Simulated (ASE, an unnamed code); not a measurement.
# A ladder of settings on 60-degree dislocation dipole in AlN (shuffle set) (120 atoms), part 2 of 3

One fixed geometry of 60-degree dislocation dipole in AlN (shuffle set) (120 atoms) is solved on a ladder of settings. A setting counts as converged where the r.m.s. difference of forces stays under 1 % of the r.m.s. force.

unnamed code; Kohn-Sham DFT, PBE, PAW (set soft_2), plane waves.

The cell: 60 Al and 60 N. The cell is under 6 Å thick along one periodic direction. The host structure and its lattice constant were typed by rule, without a check against the phase diagram.

So far. Step 3 (Cutoff 200 eV): Forces differ from the reference by 136 meV/Å r.m.s., 15 % of their size, far over a tolerance of 1 %; the energy by +1836 meV/atom and the pressure by +12 GPa. The setting is coarser than the default on purpose.

## 4. Spin polarised

Spin is switched on, but no starting moments are typed.

Input file input.yaml:

```yaml
crystal:
  lattice:
    - [26.82191, 0.0, 0.0]
    - [1.3411, 15.17277, -0.77425]
    - [0.0, 0.0, 3.09713]
  atoms:
    [... the 120 atom lines of step 2 ...]
kpoints:
  mp_grid: { grid: [1, 1, 5] }
hamiltonian:
  xc: pbe
scf:
  occupations: { method: gaussian, width: 0.025 }
  lower_state_search: "off"
output:
  forces: true
  stress: true
  populations: true
  dos:
    method: { smearing: { sigma: 0.08 } }
    de: 0.1
    projected: { site_lists: { Al: [Al], "N": ["N"] } }
  eigenvalues: true
magnetization:
  spin_polarized: true
```

Started as:

```bash
$ dft run input.yaml --threads 4 --pin off --max-ram 8192MiB --backend cpu --events-out ev --progress --plain --runs-dir out
```

Numbers of over 12 decimals in the logs are rounded to 6 here.

The program printed:

```text
[...]
Crystal: 120 atoms, lattice volume = 1260.416 Å³
Basis set: ecut = 420 eV, 24609 PW (Γ), exchange–correlation on 360×216×48 points (8 copies of the dense FFT grid, shifted against one another)
Bands: 360, of which v1, the nominal top of the filled ones, is band 240 counted from 1 (239 counted from 0)
Symmetry: 1 space group operations
[...]
k-points: 3 of 5 (time reversal used)
[...]
SCF iter   1: F=—  HF=-55524.545771 eV  |F-HF|=—  |Δ(HF+E_count)|=         —  Δρ=6.97e-2 (↑6.97e-2 ↓6.97e-2)  dr2=3.07e2  dr2_m=0.00e0  M=0.000 μB ∫|m|=0.000 μB  β_m=0.30  ethr=3.10e-3  ⟨swp⟩=6.3  Hψ=4801  notcnv=0  defer=149
[...]
spin=Collinear: Resta preconditioning applied to the charge; magnetization (m = ρ↑ − ρ↓) channel mixes plain (no charge-response kernel on spin).
SCF iter   2: F=—  HF=-55454.660571 eV  |F-HF|=—  |Δ(HF+E_count)|=    6.99e1  Δρ=3.28e-2 (↑3.28e-2 ↓3.28e-2)  dr2=7.06e1  dr2_m=0.00e0  M=0.000 μB ∫|m|=0.000 μB  β_m=0.42  ethr=3.10e-3  ⟨swp⟩=3.0  Hψ=1994  notcnv=0  defer=344
SCF iter   3: F=—  HF=-55439.592589 eV  |F-HF|=—  |Δ(HF+E_count)|=    1.51e1  Δρ=1.79e-2 (↑1.79e-2 ↓1.79e-2)  dr2=6.66e1  dr2_m=0.00e0  M=0.000 μB ∫|m|=0.000 μB  β_m=0.61  ethr=3.10e-3  ⟨swp⟩=2.7  Hψ=1987  notcnv=0  defer=342
[...]
SCF iter  33: F=—  HF=-55436.060525 eV  |F-HF|=—  |Δ(HF+E_count)|=   1.22e-7  Δρ=2.01e-6 (↑1.74e-6 ↓2.01e-6)  dr2=3.11e-7  dr2_m=4.01e-9  M=0.759 μB ∫|m|=0.827 μB  β_m=0.63  ethr=1.37e-10  ⟨swp⟩=2.0  Hψ=2509  notcnv=0  defer=677
SCF iter  34: F=-55436.060525 eV  HF=-55436.060525 eV  |F-HF|=5.36e-9  |Δ(HF+E_count)|=   3.52e-8  Δρ=3.67e-7 (↑3.43e-7 ↓3.67e-7)  dr2=8.39e-9  dr2_m=2.03e-10  M=0.759 μB ∫|m|=0.827 μB  ethr=2.08e-11  ⟨swp⟩=15.7  Hψ=15025  notcnv=0
SCF 1 converged in 34 iterations: F = -55436.060525 eV  dr2 = 8.39e-9
[...]
SCF converged after 34 iterations
Magnetization: 0.7589 μB (240.3794 up, 239.6206 down)
Absolute magnetization: 0.8305 μB (∫|ρ↑−ρ↓|, with the PAW one-centre terms)
[...]
Per-site moments (μB) at R_I (Å): [(1.8603420714530566e-6, 0.765323), (3.29535871644484e-5, 0.783065), (1.706883387127432e-6, 0.787598), (2.0379141016833087e-5, 0.771870), (1.027415470853275e-6, 0.772047), [...]
Free energy (F): -55436.060525 eV
[...]
Internal energy: -55436.056981 eV  (E = F + TS)
E sigma→0 (E₀):  -55436.058753 eV
Entropy (-TS):   -0.003544 eV (-0.030 meV/atom)
Fermi energy:    8.593604 eV
[...]
Σ components = -55436.060525   (vs F -55436.060525, Δ=0.00e0)
--- Forces (eV/Å), atoms counted from 1 ---
  atom   1  Al    -0.68991671     0.67921946     0.34507747
  atom   2  N      0.92714101    -0.41039219     0.43629246
  atom   3  Al    -0.85894361     0.43955337    -0.18090524
  atom   4  N      1.12579057    -0.79487414     0.60846814
[...]
atom 120  N     -0.42333234     0.22453653     0.00568295
  max |Σ_I F_I| component: 1.01e-4 eV/Å
--- Stress (GPa, compression-positive) ---
        5.014280       0.832504       0.299612
        0.832533       6.770441       1.627659
        0.299614       1.627653       4.172095
  P = ⅓ Tr σ = 5.3189 GPa (53.189 kbar)
--- Band table (eV; the first three rows and the last of 6) ---
[...]
--- Löwdin populations: 120 sites ---
  site symbol       q [e]    m [muB]
     0     Al      1.9242    -0.0000
     1      N      5.9954     0.0000
     2     Al      1.9446     0.0000
[...]
119      N      6.0009     0.0000
  spilling = 0.007819 (of n_electrons = 480.000000)
```

Run time: 3 min. Hardware: 4 threads of Intel Xeon 6975P-C (Granite Rapids), shared host; peak memory 5.2 GiB.

The program notes that spin was on with no starting moments and it cut back its work space to fit the memory limit.

Keys that differ from the reference: magnetization.spin_polarized = true and scf.lower_state_search = "off".

Forces differ from the reference by 35 meV/Å r.m.s., 3.8 % of their size; the energy by -0.51 meV/atom. It took 3 min and 34 cycles; the reference's time can't be set against it, since the two runs asked for unlike analyses.

Read from the output:

```
free energy                             : -55436.0605 eV
free energy per atom                    : -461.9672 eV/atom
SCF cycles                              : 34
pressure                                : 5.319 GPa
r.m.s. force component                  : 0.9169 eV/Å
longest force                           : 4.337 eV/Å
Fermi energy                            : 8.594 eV
levels partly filled by over 2 per cent : 2
total moment                            : 0.7589 μB
absolute moment                         : 0.8305 μB
spilling of the projection              : 0.007819
```

Length of the force by element and coordination:

```tsv
element	coordination	atoms	mean length of the force (eV/Å)	spread	least	most
Al	all	60	1.27	0.966	0.147	4.01
Al	3	1	3.56	0	3.56	3.56
Al	4	58	1.22	0.929	0.147	4.01
Al	5	1	2.00	0	2.00	2.00
N	all	60	1.27	0.941	0.115	4.34
```

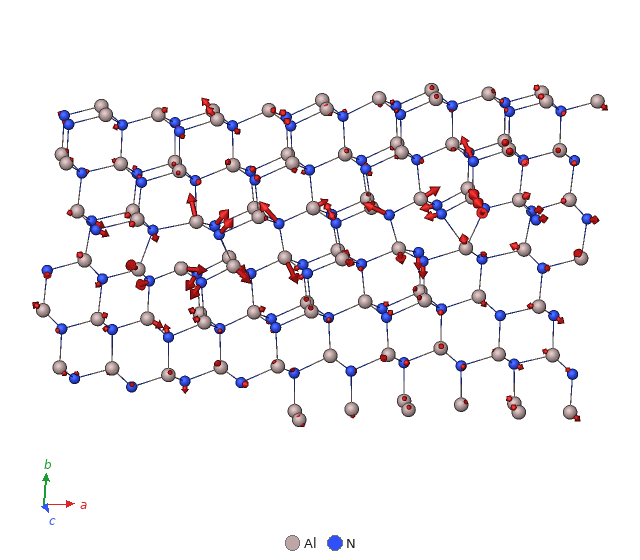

Forces as arrows; the longest in the cell is 4.34 eV/Å. Drawn is a slice 4 Å thick, seen along the normal of the ab plane. Bonds to atoms that aren't drawn are left out.

Löwdin charges by element and coordination (they lack the spilled electrons, 0.031 e an atom on average):

```tsv
element	coordination	atoms	mean charge (e)	spread	least	most
Al	all	60	1.07	0.0218	0.963	1.10
Al	3	1	1.01	0	1.01	1.01
Al	4	58	1.07	0.0207	0.963	1.10
Al	5	1	1.09	0	1.09	1.09
N	all	60	-1.01	0.0249	-1.09	-0.918
```

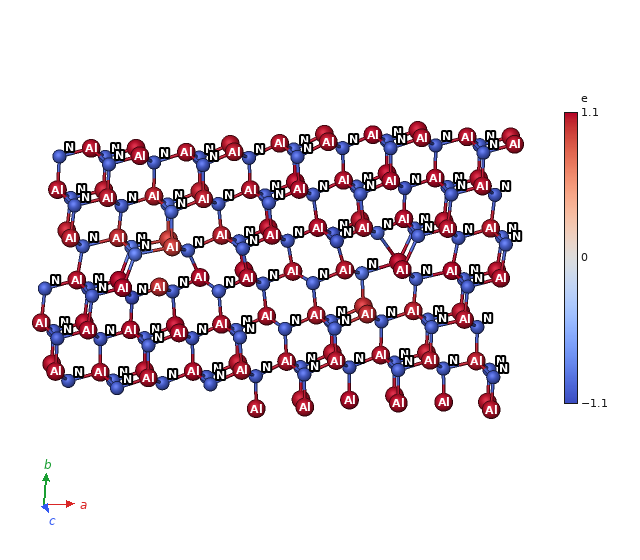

Atoms coloured by Löwdin charge. Drawn is a slice 4 Å thick, seen along the normal of the ab plane.

Magnetic moments by element and coordination:

```tsv
element	coordination	atoms	mean moment (μB)	spread	least	most
Al	all	60	7.0e-4	0.0024	-5.0e-4	0.0144
Al	3	1	0.0144	0	0.0144	0.0144
Al	4	58	5.0e-4	0.0017	-1.0e-4	0.0121
Al	5	1	-5.0e-4	0	-5.0e-4	-5.0e-4
N	all	60	0.0051	0.0184	-2.0e-4	0.122
```

Density of states as counts of states in windows of 1 eV (from the Fermi level), total and the larger projections:

```tsv
from (eV)	to (eV)	total up	total down	N p	Al p	Al s	N s
-18	-17	0.8	0.8	0.0	0.4	0.4	0.7
-17	-16	4.8	4.7	0.1	2.5	2.0	4.9
-16	-15	14.6	14.6	0.3	8.2	3.8	16.8
-15	-14	26.5	26.5	0.4	14.1	3.6	34.7
-14	-13	12.0	12.0	0.1	6.2	0.9	16.8
-13	-12	1.4	1.4	0.0	0.6	0.1	2.0
-12	-9	0.0	0.0	0.0	0.0	0.0	0.0
-9	-8	1.5	1.2	1.5	0.6	0.5	0.1
-8	-7	7.0	7.2	8.6	3.0	2.2	0.4
-7	-6	24.2	24.2	30.9	8.3	7.1	1.9
-6	-5	24.1	24.1	32.0	7.7	5.8	2.4
-5	-4	25.0	25.0	36.8	8.0	3.3	1.6
-4	-3	38.9	38.9	61.9	11.2	2.7	1.2
-3	-2	40.7	40.7	70.2	8.6	1.2	0.5
-2	-1	15.7	15.8	28.4	2.2	0.2	0.1
-1	0	3.1	2.5	4.8	0.5	0.1	0.2
0	1	0.7	1.1	0.7	0.6	0.2	0.2
1	2	1.4	1.7	0.3	1.7	0.1	0.5
2	3	4.8	4.6	1.3	4.9	0.5	1.5
3	4	11.8	11.9	4.3	11.8	1.1	3.4
4	5	18.9	18.9	7.7	17.8	2.1	5.3
```

The curve was stored every 0.100 eV, coarse against its broadening of 0.08 eV, so these counts are rough.

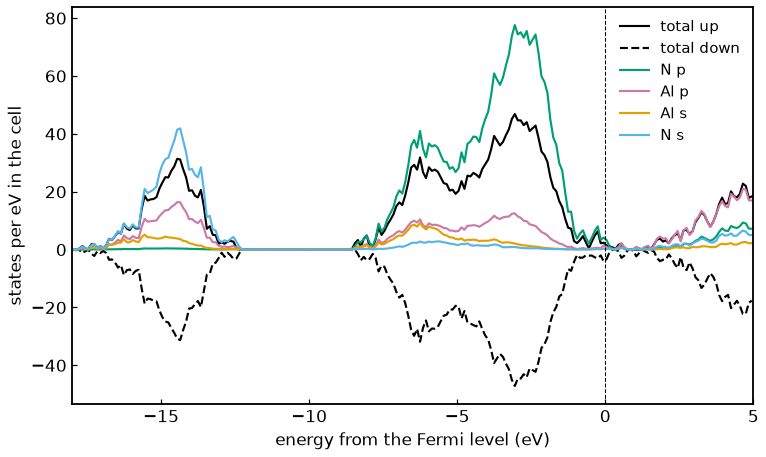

Total and projected density of states, with the broadening of the input. Down spins are drawn downwards.

The levels nearest the highest filled one (over half full), pooled over k-points and spins:

```tsv
level less the highest filled one (eV)	occupation
-0.266	1
-0.255	1
-0.226	1
-0.0895	1
-0.0266	0.949
0	0.551
0.0758	0
0.182	0
0.508	0
0.554	0
0.644	0
1.07	0
```

## 5. K-mesh 2×2×6

Large cells are often run on few k-points; this run checks whether the reference had enough.

input.yaml, the sections that differ from step 4:

```yaml
kpoints:
  mp_grid: { grid: [2, 2, 6] }
scf:
  occupations: { method: gaussian, width: 0.025 }
output:
  forces: true
  stress: true
  populations: true
  dos:
    method: { smearing: { sigma: 0.15 } }
    de: 0.1
    projected: { site_lists: { Al: [Al], "N": ["N"] } }
  eigenvalues: true
# crystal, hamiltonian: as in step 4
# magnetization: removed
```

The program printed:

```text
[...]
Crystal: 120 atoms, lattice volume = 1260.416 Å³
Basis set: ecut = 420 eV, 24609 PW (Γ), exchange–correlation on 360×216×48 points (8 copies of the dense FFT grid, shifted against one another)
Bands: 360, of which v1, the nominal top of the filled ones, is band 240 counted from 1 (239 counted from 0)
Symmetry: 1 space group operations
[...]
k-points: 16 of 24 (time reversal used)
[...]
SCF iter   1: F=—  HF=-55436.625201 eV  |F-HF|=—  |Δ(HF+E_count)|=         —  Δρ=4.27e-3  dr2=4.29e0  ethr=1.77e-3  ⟨swp⟩=5.8  Hψ=25787  notcnv=0  defer=1057
[...]
SCF iter  16: F=—  HF=-55436.116072 eV  |F-HF|=—  |Δ(HF+E_count)|=   5.91e-6  Δρ=4.27e-6  dr2=1.98e-6  ethr=5.33e-9  ⟨swp⟩=2.0  Hψ=5453  notcnv=0  defer=1815
SCF iter  17: F=-55436.116071 eV  HF=-55436.116071 eV  |F-HF|=1.92e-8  |Δ(HF+E_count)|=   3.46e-7  Δρ=9.10e-7  dr2=2.40e-8  ethr=2.08e-11  ⟨swp⟩=18.0  Hψ=40793  notcnv=0
SCF 1 converged in 17 iterations: F = -55436.116071 eV  dr2 = 2.40e-8
[...]
SCF converged after 17 iterations
Free energy (F): -55436.116071 eV
[...]
Internal energy: -55436.112157 eV  (E = F + TS)
E sigma→0 (E₀):  -55436.114114 eV
Entropy (-TS):   -0.003914 eV (-0.033 meV/atom)
Fermi energy:    8.638777 eV
[...]
Σ components = -55436.116071   (vs F -55436.116071, Δ=0.00e0)
--- Forces (eV/Å), atoms counted from 1 ---
  atom   1  Al    -0.71991923     0.67730555     0.34503049
  atom   2  N      0.95484107    -0.41384578     0.43586298
  atom   3  Al    -0.89025096     0.44326518    -0.18066514
  atom   4  N      1.16032710    -0.80132676     0.60862357
[...]
atom 120  N     -0.38813370     0.21912564     0.00571633
  max |Σ_I F_I| component: 1.40e-4 eV/Å
--- Stress (GPa, compression-positive) ---
        5.008899       0.842018       0.312884
        0.842048       6.847445       1.631831
        0.312886       1.631826       4.082935
  P = ⅓ Tr σ = 5.3131 GPa (53.131 kbar)
--- Band table (eV; the first three rows and the last of 16) ---
[...]
--- Löwdin populations: 120 sites ---
  site symbol       q [e]
     0     Al      1.9245
     1      N      5.9950
     2     Al      1.9450
[...]
119      N      6.0006
  spilling = 0.007816 (of n_electrons = 480.000000)
```

Elapsed: 7 min, on 4 threads; peak memory 5.9 GiB.

Forces differ from the reference by 5.9 meV/Å r.m.s., 0.64 % of their size, within a tolerance of 1 %; the energy by -0.97 meV/atom. It took 7 min and 17 cycles; the reference's time can't be set against it, since the two runs asked for unlike analyses.

## 6. Cutoff 600 eV

A higher cutoff tests whether the basis of the reference is converged. It goes from 420 to 600 eV.

input.yaml, the sections that differ from step 5:

```yaml
kpoints:
  mp_grid: { grid: [1, 1, 5] }
output:
  forces: true
  stress: true
  populations: true
  dos:
    method: { smearing: { sigma: 0.1 } }
    de: 0.1
    projected: { site_lists: { Al: [Al], "N": ["N"] } }
  eigenvalues: true
basis:
  ecutwfc: "600 eV"
# crystal, hamiltonian, scf: as in step 5
```

The program printed:

```text
[...]
Crystal: 120 atoms, lattice volume = 1260.416 Å³
Basis set: ecut = 600 eV, 42031 PW (Γ), exchange–correlation on 432×250×50 points (8 copies of the dense FFT grid, shifted against one another)
Bands: 360, of which v1, the nominal top of the filled ones, is band 240 counted from 1 (239 counted from 0)
Symmetry: 1 space group operations
[...]
k-points: 3 of 5 (time reversal used)
[...]
SCF iter   1: F=—  HF=-55436.863755 eV  |F-HF|=—  |Δ(HF+E_count)|=         —  Δρ=4.32e-3  dr2=4.29e0  ethr=1.77e-3  ⟨swp⟩=6.0  Hψ=4936  notcnv=0  defer=172
[...]
SCF iter  22: F=—  HF=-55436.301083 eV  |F-HF|=—  |Δ(HF+E_count)|=   1.90e-8  Δρ=1.19e-6  dr2=1.34e-7  ethr=2.88e-10  ⟨swp⟩=1.0  Hψ=741  notcnv=0  defer=336
SCF iter  23: F=-55436.301083 eV  HF=-55436.301083 eV  |F-HF|=2.11e-8  |Δ(HF+E_count)|=   3.00e-9  Δρ=5.15e-7  dr2=2.24e-8  ethr=2.08e-11  ⟨swp⟩=17.7  Hψ=6462  notcnv=0
SCF 1 converged in 23 iterations: F = -55436.301083 eV  dr2 = 2.24e-8
[...]
SCF converged after 23 iterations
Free energy (F): -55436.301083 eV
[...]
Internal energy: -55436.293478 eV  (E = F + TS)
E sigma→0 (E₀):  -55436.297280 eV
Entropy (-TS):   -0.007605 eV (-0.063 meV/atom)
Fermi energy:    8.658315 eV
[...]
Σ components = -55436.301083   (vs F -55436.301083, Δ=0.00e0)
--- Forces (eV/Å), atoms counted from 1 ---
  atom   1  Al    -0.72124051     0.67687778     0.34496709
  atom   2  N      0.95467568    -0.41373312     0.43649115
  atom   3  Al    -0.89160253     0.44377041    -0.18097646
  atom   4  N      1.16270614    -0.80237234     0.60872508
[...]
atom 120  N     -0.38599577     0.21892962     0.00572986
  max |Σ_I F_I| component: 5.59e-5 eV/Å
--- Stress (GPa, compression-positive) ---
        4.972390       0.860285       0.326122
        0.860316       6.815320       1.638644
        0.326125       1.638639       4.131488
  P = ⅓ Tr σ = 5.3064 GPa (53.064 kbar)
--- Band table (eV) ---
[...]
--- Löwdin populations: 120 sites ---
  site symbol       q [e]
     0     Al      1.9248
     1      N      5.9945
     2     Al      1.9453
[...]
119      N      6.0001
  spilling = 0.007848 (of n_electrons = 480.000000)
```

It took 2.6 min on 4 threads; peak memory 5.4 GiB.

Forces differ from the reference by 0.32 meV/Å r.m.s., 0.034 % of their size, well within a tolerance of 1 %; the energy by -2.5 meV/atom. It took 2.6 min and 23 cycles; the reference's time can't be set against it, since the two runs asked for unlike analyses.

## 7. Functional r2SCAN (500 eV)

The meta-GGA r2SCAN uses the kinetic energy density as well as the density and its gradient. Besides, the cutoff goes from 420 to 500 eV.

This step: Kohn-Sham DFT, r2SCAN, PAW (set soft_2), plane waves (unnamed code).

input.yaml, as its differences from that of step 6:

```diff
@@ -10,3 +10,3 @@
 hamiltonian:
-  xc: pbe
+  xc: r2scan
 scf:
@@ -22,3 +22 @@
   eigenvalues: true
-basis:
-  ecutwfc: "600 eV"
```

The program printed:

```text
[...]
Crystal: 120 atoms, lattice volume = 1260.416 Å³
Basis set: ecut = 500 eV, 32123 PW (Γ), exchange–correlation on 800×480×96 points (64 copies of the dense FFT grid, shifted against one another)
Bands: 360, of which v1, the nominal top of the filled ones, is band 240 counted from 1 (239 counted from 0)
Symmetry: 1 space group operations
[...]
k-points: 3 of 5 (time reversal used)
[...]
SCF iter   1: F=—  HF=-55685.291712 eV  |F-HF|=—  |Δ(HF+E_count)|=         —  Δρ=8.48e-3  dr2=5.35e0  dr2_τ=9.38e0  ethr=1.77e-3  ⟨swp⟩=6.0  Hψ=4933  notcnv=0  defer=180
[...]
SCF iter  18: F=—  HF=-55688.727417 eV  |F-HF|=—  |Δ(HF+E_count)|=   5.63e-4  Δρ=9.59e-6  dr2=6.06e-6  dr2_τ=1.31e-7  ethr=5.01e-9  ⟨swp⟩=2.0  Hψ=750  notcnv=0  defer=336
SCF iter  19: F=-55688.727417 eV  HF=-55688.727417 eV  |F-HF|=4.37e-11  |Δ(HF+E_count)|=   6.53e-8  Δρ=1.95e-6  dr2=4.46e-8  dr2_τ=8.76e-9  ethr=2.08e-11  ⟨swp⟩=21.0  Hψ=7730  notcnv=0
SCF 1 converged in 19 iterations: F = -55688.727417 eV  dr2 = 4.46e-8
[...]
SCF converged after 19 iterations
Free energy (F): -55688.727417 eV
[...]
Internal energy: -55688.719840 eV  (E = F + TS)
E sigma→0 (E₀):  -55688.723629 eV
Entropy (-TS):   -0.007577 eV (-0.063 meV/atom)
Fermi energy:    8.631767 eV
[...]
Σ components = -55688.727417   (vs F -55688.727417, Δ=0.00e0)
--- Forces (eV/Å), atoms counted from 1 ---
  atom   1  Al    -0.82939652     0.68373763     0.32124047
  atom   2  N      1.04398516    -0.44560965     0.46703126
  atom   3  Al    -0.96781470     0.47114131    -0.21474967
  atom   4  N      1.24721078    -0.85386853     0.65440884
[...]
atom 120  N     -0.34878998     0.22188585     0.02648329
  max |Σ_I F_I| component: 2.05e-4 eV/Å
--- Stress (GPa, compression-positive) ---
        0.381611       0.935289       0.365257
        0.935293       2.460613       1.654146
        0.365264       1.654130      -0.482677
  P = ⅓ Tr σ = 0.7865 GPa (7.865 kbar)
--- Band table (eV) ---
[...]
--- Löwdin populations: 120 sites ---
  site symbol       q [e]
     0     Al      1.8722
     1      N      6.0417
     2     Al      1.8918
[...]
119      N      6.0474
  spilling = 0.008601 (of n_electrons = 480.000000)
```

Elapsed: 2.7 min, on 4 threads; peak memory 5.6 GiB.

Forces differ from the reference by 61 meV/Å r.m.s., 6.6 % of their size; the pressure by -4.5 GPa. It took 2.7 min and 19 cycles; the reference's time can't be set against it, since the two runs asked for unlike analyses.

## 8. Γ point alone

Γ alone is the cheapest sampling; it is sound only if the cell is large enough.

This step: Kohn-Sham DFT, PBE, PAW (set soft_2), plane waves (unnamed code).

input.yaml, the sections that differ from step 7:

```yaml
kpoints:
  mp_grid: { grid: [1, 1, 1] }
hamiltonian:
  xc: pbe
output:
  forces: true
  stress: true
  populations: true
  dos:
    method: { smearing: { sigma: 0.15 } }
    de: 0.1
    projected: { site_lists: { Al: [Al], "N": ["N"] } }
  eigenvalues: true
# crystal, scf: as in step 7
```

The program printed:

```text
[...]
Crystal: 120 atoms, lattice volume = 1260.416 Å³
Basis set: ecut = 420 eV, 24609 PW (Γ), exchange–correlation on 360×216×48 points (8 copies of the dense FFT grid, shifted against one another)
Bands: 360, of which v1, the nominal top of the filled ones, is band 240 counted from 1 (239 counted from 0)
Symmetry: 1 space group operations
[...]
k-points: 1
[...]
SCF iter   1: F=—  HF=-55331.170380 eV  |F-HF|=—  |Δ(HF+E_count)|=         —  Δρ=5.10e-2  dr2=2.04e1  ethr=1.77e-3  ⟨swp⟩=6.0  Hψ=1626  notcnv=0  defer=58
[...]
SCF iter  24: F=-55328.568903 eV  HF=-55328.568903 eV  |F-HF|=1.12e-9  |Δ(HF+E_count)|=   1.20e-8  Δρ=5.09e-7  dr2=3.84e-9  ethr=2.08e-11  ⟨swp⟩=2.0  Hψ=791  notcnv=0
SCF 1 converged in 24 iterations: F = -55328.568903 eV  dr2 = 3.84e-9
[...]
SCF converged after 24 iterations
Free energy (F): -55328.568903 eV
[...]
Internal energy: -55328.552628 eV  (E = F + TS)
E sigma→0 (E₀):  -55328.560766 eV
Entropy (-TS):   -0.016275 eV (-0.136 meV/atom)
Fermi energy:    9.013505 eV
[...]
--- Forces (eV/Å), atoms counted from 1 ---
  atom   1  Al     0.24424699    -0.23779493     0.34511494
  atom   2  N     -0.09671116     0.41791902     0.45492914
  atom   3  Al     0.04830862    -0.37077288    -0.23499372
  atom   4  N      0.02464996     0.18655986     0.66989093
  atom   5  Al     1.33708406    -0.56315984    -0.35305305
  atom   6  N     -0.81640514     0.70284979     0.75058074
  atom   7  Al     0.72465026    -0.54760161    -0.06977567
  atom   8  N     -0.73770192     0.62363696    -0.11043132
  atom   9  Al    -0.01501562    -0.81512096    -0.26328496
  atom  10  N     -0.21927581     0.82134098    -0.65432416
  atom  11  Al     1.14124222    -0.48631294     0.50055389
  atom  12  N     -0.82200761     0.85147319     0.89394584
  atom  13  Al     1.13089461    -0.60728106    -0.75968304
  atom  14  N     -1.07160407     0.22097509     0.82702245
[...]
atom 119  Al     1.32733768    -0.46430479     0.11493336
  atom 120  N     -1.22528121     0.90948168     0.02915676
  max |Σ_I F_I| component: 1.78e-3 eV/Å
--- Stress (GPa, compression-positive) ---
        7.591132       4.870600       0.308488
        4.870645      12.465230       1.505973
        0.308494       1.505985      14.661033
  P = ⅓ Tr σ = 11.5725 GPa (115.725 kbar)
--- Band table (eV) ---
[...]
--- Löwdin populations: 120 sites ---
  site symbol       q [e]
     0     Al      1.8385
     1      N      6.0512
     2     Al      1.8625
[...]
119      N      6.0611
  spilling = 0.010843 (of n_electrons = 480.000000)
```

Run time: 19 s. Hardware: 4 threads; peak memory 1.7 GiB.

Forces differ from the reference by 759 meV/Å r.m.s., 82 % of their size, far over a tolerance of 1 %; the energy by +895 meV/atom and the pressure by +6.3 GPa. The setting is coarser than the default on purpose.

(Continued in part 3 of 3.)

[Logs are printed without paths, hosts, clocks, repeated set-up lines and the standing remarks that a program may print on its own settings, such as how far it seeks lower states.]

[Hosts, paths, dates, database ids (printed as entryN), source tags and the programs' standing remarks are cut or masked in the printed files.]
